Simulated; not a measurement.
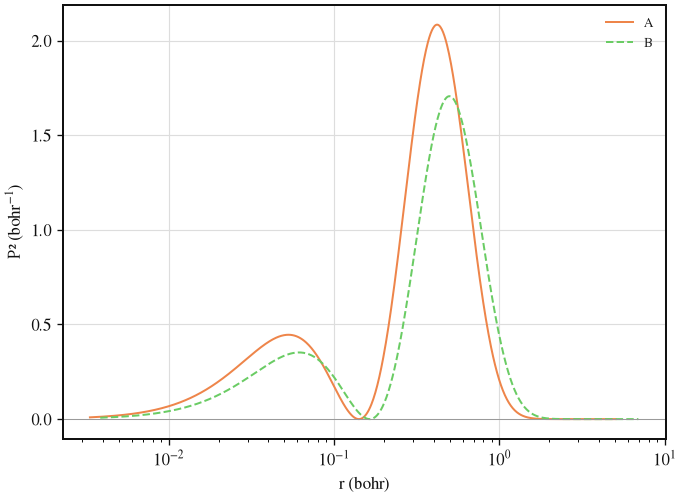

Two nuclei with the same 10 electrons, [Ne], were computed: Al³⁺; P⁵⁺. Theory: non-relativistic Kohn-Sham, LB94 model potential, spin-unpolarised, spherical densities, point nucleus (computed with the in-house radial solver).

The plot shows P² of the 2s orbital in both runs.

Question: Which curve belongs to which run?

Answer: A is P⁵⁺ (⟨r⟩ = 0.519 bohr, eigenvalue −263.7 eV); B is Al³⁺ (⟨r⟩ = 0.627 bohr, eigenvalue −154.7 eV). The larger nuclear charge pulls the orbital in.

Run times: two timed runs behind this took 0.89 s of wall time each, on one thread (processor not recorded).
